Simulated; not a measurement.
# Be on the B site in BN: how the atoms around it move

Be on the B site in BN, a crystal with space group P6₃mc: neutral, in a supercell of 128 atoms whose total spin moment was set to 1 μB. The atoms were relaxed with r²SCAN.

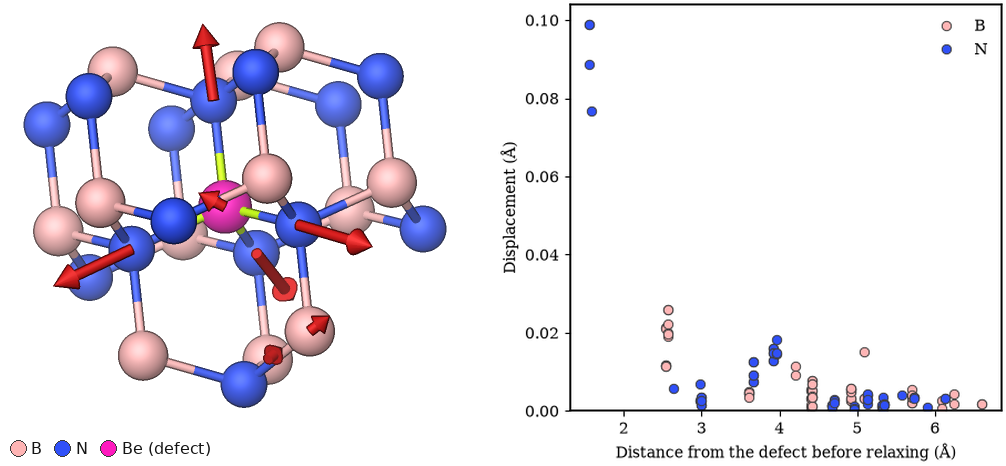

Left: the surroundings of the defect before relaxing, with arrows 15 times as long as the displacements. Right: how far each other atom moves.

The nearest neighbours of the Be atom are four N. Their distance from it grows from 1.56 to 1.66 Å on average. The largest displacement of another atom is 0.10 Å; beyond 4.9 Å, half the shortest distance between a defect and its periodic image, no atom moves by more than 0.02 Å.

The run (relaxation of atoms, r2SCAN, spin-polarised, BeB63N64, 128 atoms, k-mesh 1×1×1, cutoff 500 eV) took 6.4 min on 4 threads of Arm Neoverse V2, shared host.
